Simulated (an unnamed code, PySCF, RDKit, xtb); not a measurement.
# Which structure has the formula CHPS?, part 2 of 2

Only the formula CHPS is given. Aim: find the structure of lowest free energy at 298.15 K, then its properties.

xtb, the unnamed code and PySCF; isolated molecules. Earlier steps stand in the parts before.

### Step 13. Frequencies after a tight-binding relaxation (GFN2-xTB)

Input file start.xyz:

```xyz
4
c809
C     -0.591750     0.255432     0.153418
P      0.766364     0.668704    -0.696466
S     -1.935066    -0.090126     0.833144
H      1.589182     0.284980     0.402605
```

Run with:

```sh
xtb start.xyz --gfn 2 --ohess tight
```

Output (excerpt; [...] marks lines left out):

```text
* xtb version 6.7.1
[...]
          :  # basis functions                  25          :
[...]
          :  # electrons                        16          :
[...]
          :  Hamiltonian                  GFN2-xTB          :
[...]
          :  net charge                          0          :
          :  unpaired electrons                  0          :
[...]
   *** convergence criteria satisfied after 12 iterations ***
[...]
   *** GEOMETRY OPTIMIZATION CONVERGED AFTER 8 ITERATIONS ***
[...]
   *** convergence criteria satisfied after 3 iterations ***
[...]
         ::                     SUMMARY                     ::
         :::::::::::::::::::::::::::::::::::::::::::::::::::::
         :: total energy              -8.341016238177 Eh    ::
         :: gradient norm              0.000226540218 Eh/a0 ::
         :: HOMO-LUMO gap              1.522858148967 eV    ::
         ::.................................................::
         :: SCC energy                -8.432381365942 Eh    ::
         :: -> isotropic ES            0.001235927911 Eh    ::
         :: -> anisotropic ES         -0.000324452219 Eh    ::
         :: -> anisotropic XC          0.003504514808 Eh    ::
         :: -> dispersion             -0.002475203777 Eh    ::
         :: repulsion energy           0.091365127765 Eh    ::
         :: add. restraining           0.000000000000 Eh    ::
         :: total charge              -0.000000000000 e     ::
         :::::::::::::::::::::::::::::::::::::::::::::::::::::
[...]
         8        2.0000           -0.3731641             -10.1543 (HOMO)
         9                         -0.3172002              -8.6315 (LUMO)
[...]
     #   Z          covCN         q      C6AA      α(0)
     1   6          1.905     0.037    30.160     8.869
Molecule has the following symmetry elements: (sigma)
It seems to be the Cs point group
     2  15          1.984    -0.073   183.030    25.556
     3  16          1.055    -0.073   142.209    20.168
     4   1          0.977     0.110     1.695     2.035
[...]
          | TOTAL ENERGY               -8.341016238181 Eh   |
          | TOTAL ENTHALPY             -8.323061986870 Eh   |
          | TOTAL FREE ENERGY          -8.354164006820 Eh   |
          | GRADIENT NORM               0.000226546596 Eh/α |
[...]
```

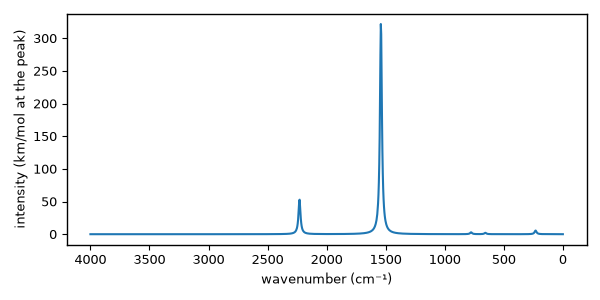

Harmonic infrared spectrum, unscaled, lines broadened by 10 cm⁻¹.

### Step 14. Electronic excitations (TD-CAM-B3LYP/def2-SVPD)

An in-house driver calls PySCF's response routines at TD-CAM-B3LYP/def2-SVPD; it has no typed input.

Output:

```text
coarse grid: 4960 points
cycle   1  E = -777.8328526300  dE =  3.066e-01  |g| = 2.323e-01  |ddm| = 2.457e+00
cycle   2  E = -777.8117218372  dE =  2.113e-02  |g| = 3.917e-01  |ddm| = 5.881e-01
cycle   3  E = -777.8516248066  dE = -3.990e-02  |g| = 1.970e-02  |ddm| = 3.564e-01
cycle   4  E = -777.8518587780  dE = -2.340e-04  |g| = 1.202e-02  |ddm| = 5.607e-02
cycle   5  E = -777.8519322162  dE = -7.344e-05  |g| = 5.283e-03  |ddm| = 2.475e-02
cycle   6  E = -777.8519494748  dE = -1.726e-05  |g| = 2.256e-03  |ddm| = 1.170e-02
cycle   7  E = -777.8519551146  dE = -5.640e-06  |g| = 8.344e-04  |ddm| = 6.662e-03
final grid: 40256 points
cycle   8  E = -777.9331581519  dE = -3.454e-06  |g| = 1.268e-03  |ddm| = 1.599e-02
cycle   9  E = -777.9331576525  dE =  4.993e-07  |g| = 2.050e-03  |ddm| = 3.527e-03
cycle  10  E = -777.9331587963  dE = -1.144e-06  |g| = 1.514e-04  |ddm| = 1.831e-03
cycle  11  E = -777.9331588203  dE = -2.408e-08  |g| = 1.278e-04  |ddm| = 4.747e-04
cycle  12  E = -777.9331588318  dE = -1.147e-08  |g| = 5.009e-05  |ddm| = 3.140e-04
cycle  13  E = -777.9331588336  dE = -1.787e-09  |g| = 1.476e-05  |ddm| = 1.206e-04
cycle  14  E = -777.9331588338  dE = -2.235e-10  |g| = 1.170e-06  |ddm| = 5.718e-05
converged SCF energy = -777.9331588338

Static polarisability (au): isotropic 63.144, principal 41.274 43.360 104.797

Singlet excitations
state   eV       nm        f      main configurations
  1   2.1372    580.1   0.00022   H->L 1.00
  2   4.1280    300.3   0.04269   H->L+1 0.63, H-1->L 0.35
  3   5.4697    226.7   0.00079   H-1->L+1 0.49, H->L+2 0.25, H-2->L 0.19
  4   5.5508    223.4   0.00686   H->L+2 0.54, H-1->L+1 0.39
  5   5.7076    217.2   0.00000   H-2->L 0.78, H->L+2 0.11, H-1->L+1 0.09
  6   6.0975    203.3   0.85156   H-1->L 0.56, H->L+1 0.31
  7   6.3210    196.1   0.00095   H->L+3 0.67, H->L+5 0.11, H->L+4 0.11
  8   6.5188    190.2   0.03574   H-3->L 0.74, H-2->L+1 0.22

Triplet excitations (Tamm-Dancoff, eV): 1.8407 2.5601 3.5579
```

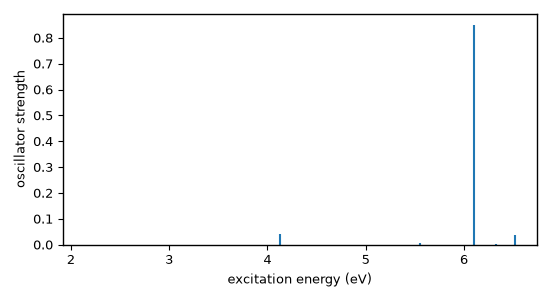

Vertical excitations as sticks.

The roots found:

```
excited state  energy (eV)  strength
            1        2.137    0.0002
            2        4.128    0.0427
            3        5.470    0.0008
            4        5.551    0.0069
            5        5.708    0.0000
            6        6.098    0.8516
            7        6.321    0.0009
            8        6.519    0.0357
```

### Step 15. NMR shieldings (GIAO PBE0/pcSseg-1)

An in-house driver calls PySCF's response routines at GIAO PBE0/pcSseg-1; it has no typed input.

Output:

```text
coarse grid: 4960 points
cycle   1  E = -777.8209488192  dE =  3.276e-01  |g| = 1.207e-01  |ddm| = 2.195e+00
cycle   2  E = -777.8183245813  dE =  2.624e-03  |g| = 1.632e-01  |ddm| = 3.000e-01
cycle   3  E = -777.8245682242  dE = -6.244e-03  |g| = 5.529e-02  |ddm| = 1.606e-01
cycle   4  E = -777.8253896074  dE = -8.214e-04  |g| = 1.446e-02  |ddm| = 6.686e-02
cycle   5  E = -777.8254474444  dE = -5.784e-05  |g| = 4.763e-03  |ddm| = 2.082e-02
cycle   6  E = -777.8254517373  dE = -4.293e-06  |g| = 3.090e-03  |ddm| = 9.862e-03
final grid: 40256 points
cycle   7  E = -777.8460279776  dE =  1.577e-05  |g| = 1.029e-02  |ddm| = 2.133e-02
cycle   8  E = -777.8458898040  dE =  1.382e-04  |g| = 2.267e-02  |ddm| = 3.633e-02
cycle   9  E = -777.8460614249  dE = -1.716e-04  |g| = 1.139e-03  |ddm| = 2.588e-02
cycle  10  E = -777.8460617643  dE = -3.394e-07  |g| = 3.166e-04  |ddm| = 1.339e-03
cycle  11  E = -777.8460617978  dE = -3.357e-08  |g| = 5.452e-05  |ddm| = 3.990e-04
cycle  12  E = -777.8460617988  dE = -9.958e-10  |g| = 2.377e-05  |ddm| = 9.843e-05
converged SCF energy = -777.8460617988

GIAO shielding tensors (ppm)
atom      isotropic    diamagn.    paramagn.     s11        s22        s33       span
  0 C     -109.596     268.987    -378.583   -243.823   -193.042    108.076    351.898
  1 P      472.708     967.140    -494.432     79.468    500.129    838.525    759.057
  2 S       83.955    1057.213    -973.258   -144.656     59.524    336.998    481.653
  3 H       27.549      27.928      -0.379     22.596     28.396     31.654      9.058
```

Isotropic shieldings, averaged over atoms that the bond graph makes equivalent (absolute, not shifts):

```
atoms  shielding (ppm)
   C1           -109.6
   P2            472.7
   S3             84.0
   H4            27.55
```

### Step 16. The cation at the same geometry (PBE0/def2-TZVPD)

Input file input.yaml:

```yaml
crystal:
  periodic: [false, false, false]
  atoms:
    - symbol: C
      position_ang: [-0.591750, 0.255432, 0.153418]
    - symbol: P
      position_ang: [0.766364, 0.668704, -0.696466]
    - symbol: S
      position_ang: [-1.935066, -0.090126, 0.833144]
    - symbol: H
      position_ang: [1.589182, 0.284980, 0.402605]
basis:
  gaussian:
    orbitals: def2-TZVPD
total_charge: 1
magnetization:
  spin_polarized: true
  initial_magnetization: 1
hamiltonian:
  xc: {name: PBE0}
```

Run with:

```sh
dft run input.yaml --threads 2 --pin off --max-ram 4350MiB --events-out events.jsonl --progress --plain --runs-dir runs
```

Output:

```text
Warning: RAYON_NUM_THREADS=2 ignored (pool sized by the plan → 2); use --threads N
Functional definition: PBE0
  name "PBE0"
  parameter a = 0.25
  parameter kappa = 0.804
  parameter beta = 0.06672455060314922
  exchange = (1 - a)*pbe_x(kappa = kappa, mu = beta*pi^2/3) + a*exact_x
  correlation = pbe_c(beta = beta)
832 factors; their error is unknown
mean field evaluation 1: about -21149.0003 eV, gradient 4.7e1 eV
mean field evaluation 2: about -21123.5676 eV, gradient 7.5e1 eV
mean field evaluation 4: about -21158.6399 eV, gradient 1.1e1 eV
mean field evaluation 8: about -21159.5503 eV, gradient 1.2e-1 eV
mean field evaluation 16: about -21159.6103 eV, gradient 1.5e-3 eV
mean field -21159.61030771 eV, -777.6013363093 hartree, gradient 1.5e-5 eV, S^2 0.778981; 0 other end points of the search recorded, 0 dependent functions left out
reference -21159.61033214 eV, -777.6013372073 hartree; 19, 18 occupied and 116, 117 virtual orbitals, 832 factors
Total energy: -21159.61033214 eV, -777.6013372073 hartree
```

It took 2.9 s on 2 threads of Arm Neoverse V2, shared host.

Difference from the parent: 8.74 eV.

### Step 17. The anion at the same geometry (PBE0/def2-TZVPD)

Input file input.yaml:

```yaml
crystal:
  periodic: [false, false, false]
  atoms:
    - {symbol: C, position_ang: [-0.591750, 0.255432, 0.153418]}
    - {symbol: P, position_ang: [0.766364, 0.668704, -0.696466]}
    - {symbol: S, position_ang: [-1.935066, -0.090126, 0.833144]}
    - {symbol: H, position_ang: [1.589182, 0.284980, 0.402605]}
basis:
  gaussian:
    orbitals: def2-TZVPD
total_charge: -1
magnetization:
  spin_polarized: true
  initial_magnetization: 1
hamiltonian:
  xc: pbe0
scf:
  lower_state_search: off
```

Run with:

```sh
dft run input.yaml --threads 2 --pin off --max-ram 4350MiB --events-out events.jsonl --progress --plain --runs-dir runs
```

Output (excerpt; [...] marks lines left out):

```text
Warning: RAYON_NUM_THREADS=2 ignored (pool sized by the plan → 2); use --threads N
Functional definition: PBE0
  name "PBE0"
[...]
832 factors; their error is unknown
[...]
mean field -21169.23529495 eV, -777.9550480662 hartree, gradient 3.5e-6 eV, S^2 0.759364; 0 other end points of the search recorded, 0 dependent functions left out
reference -21169.23533117 eV, -777.9550493974 hartree; 20, 19 occupied and 115, 116 virtual orbitals, 832 factors
Total energy: -21169.23533117 eV, -777.9550493974 hartree
Checks for a lower state left out: stability, starts, cluster_reference, orbital_swaps, neighbouring_geometries, increment
```

Wall time 1.8 s (2 threads of Arm Neoverse V2, shared host).

Parent less the species with the added electron: 0.88 eV.

### Step 18. The triplet at the same geometry (PBE0/def2-TZVPD)

input.yaml, as its differences from that of step 17:

```diff
@@ -8,11 +8,4 @@
 basis:
-  gaussian:
-    orbitals: def2-TZVPD
-total_charge: -1
-magnetization:
-  spin_polarized: true
-  initial_magnetization: 1
-hamiltonian:
-  xc: pbe0
-scf:
-  lower_state_search: off
+  gaussian: {orbitals: def2-TZVPD}
+hamiltonian: {xc: pbe0}
+magnetization: {spin_polarized: true, initial_magnetization: 2}
```

Run with:

```sh
dft run input.yaml --threads 2 --pin off --max-ram 4350MiB --events-out events.jsonl --progress --plain --runs-dir runs
```

Output:

```text
Warning: RAYON_NUM_THREADS=2 ignored (pool sized by the plan → 2); use --threads N
Functional definition: PBE0
  name "PBE0"
  parameter a = 0.25
  parameter kappa = 0.804
  parameter beta = 0.06672455060314922
  exchange = (1 - a)*pbe_x(kappa = kappa, mu = beta*pi^2/3) + a*exact_x
  correlation = pbe_c(beta = beta)
832 factors; their error is unknown
mean field evaluation 1: about -21161.2479 eV, gradient 3.3e1 eV
mean field evaluation 2: about -21148.7368 eV, gradient 5.5e1 eV
mean field evaluation 4: about -21166.3496 eV, gradient 4.4e0 eV
mean field evaluation 8: about -21166.5359 eV, gradient 1.3e-1 eV
mean field evaluation 16: about -21166.5360 eV, gradient 2.7e-4 eV
mean field -21166.53597574 eV, -777.8558499152 hartree, gradient 3.1e-5 eV, S^2 2.024713; 1 other end points of the search recorded, 0 dependent functions left out
reference -21166.53601595 eV, -777.8558513926 hartree; 20, 18 occupied and 115, 117 virtual orbitals, 832 factors
Total energy: -21166.53601595 eV, -777.8558513926 hartree
```

Wall time 3.3 s (2 threads of Arm Neoverse V2, shared host).

It lies 1.81 eV above the singlet.

### Step 19. Stability of the closed-shell solution (PBE0/def2-SVP)

Input file run.py:

```python
from pyscf import gto, dft

mol = gto.Mole()
mol.atom = '''
C     -0.591750     0.255432     0.153418
P      0.766364     0.668704    -0.696466
S     -1.935066    -0.090126     0.833144
H      1.589182     0.284980     0.402605
'''
mol.charge = 0
mol.max_memory = 3100
mol.basis = 'def2-svp'
mol.verbose = 3
mol.build()

mf = dft.RKS(mol, xc='pbe0')
mf = mf.density_fit(auxbasis='def2-universal-jkfit')
mf.max_cycle = 100
mf.grids.level = 3
mf.kernel()
if not mf.converged:
    mf = mf.newton().run(mf.mo_coeff, mf.mo_occ)

e_final = mf.e_tot
print('Final energy', e_final)
mo_i, mo_e, stable_i, stable_e = mf.stability(internal=True, external=True, return_status=True)
print('stable: internal', stable_i, 'external', stable_e)
```

Run with:

```sh
OMP_NUM_THREADS=2 python run.py
```

Output:

```text
converged SCF energy = -777.622899150122
Final energy -777.6228991501218
<class 'pyscf.df.df_jk.DFRKS'> wavefunction is stable in the internal stability analysis
<class 'pyscf.df.df_jk.DFRKS'> wavefunction is stable in the real -> complex stability analysis
<class 'pyscf.df.df_jk.DFRKS'> wavefunction is stable in the RHF/RKS -> UHF/UKS stability analysis
stable: internal True external True
```

### Step 20. Outcome

This closing draws on all 2 parts.

| quantity | value |
| --- | --- |
| lowest structure found | P=C=S, singlet, Cs |
| next finalist | P#CS, singlet, 0.5 kcal/mol higher in G |
| share at equilibrium, among the finalists | 70.7 % |
| funnel | 22 starts, 6 minima at GFN2-xTB, 8 screening runs, 3 relaxed, 3 ranked |
| harmonic wavenumbers, lowest and highest (PBE0-D4/def2-TZVP) | 315 and 2375 cm⁻¹ |
| rotational constants, same geometry | 8.422, 0.1029, 0.1016 cm⁻¹ |
| dipole moment (PBE0/def2-TZVPD) | 0.52 D |
| HOMO energy (PBE0/def2-TZVPD) | -6.66 eV |
| LUMO energy (PBE0/def2-TZVPD) | -2.76 eV |
| HOMO–LUMO gap (PBE0/def2-TZVPD) | 3.89 eV |
| lowest excitation (TD-CAM-B3LYP/def2-SVPD) | 2.14 eV (f = 0.000) |
| strongest of the states computed, same level | 6.10 eV (f = 0.852) |
| lowest triplet excitation, same level, Tamm-Dancoff | 1.84 eV |
| vertical ionisation energy | 8.74 eV |
| vertical electron affinity | 0.88 eV |
| vertical triplet less singlet | +1.81 eV |

What this shows: The lowest structure found is `P=C=S`. Its margin of 0.5 kcal/mol is inside the likely error of CCSD(T)/def2-TZVPP with harmonic terms (about 2 kcal/mol), so the order of the first two is not settled. r2SCAN-D4/def2-SVP and PBE0-D4/def2-TZVP already put its bonding pattern lowest among the structures in one piece; GFN2-xTB favours the singlet C1=PS1; HF/STO-3G, HF/def2-TZVPP and MP2/def2-TZVPP favour the singlet P#CS. A large T1 diagnostic among the finalists warns that one reference determinant may not suffice. It concerns: the winner. The search is not exhaustive (a finite list of starts, one conformer a finalist), so a lower isomer can't be ruled out.
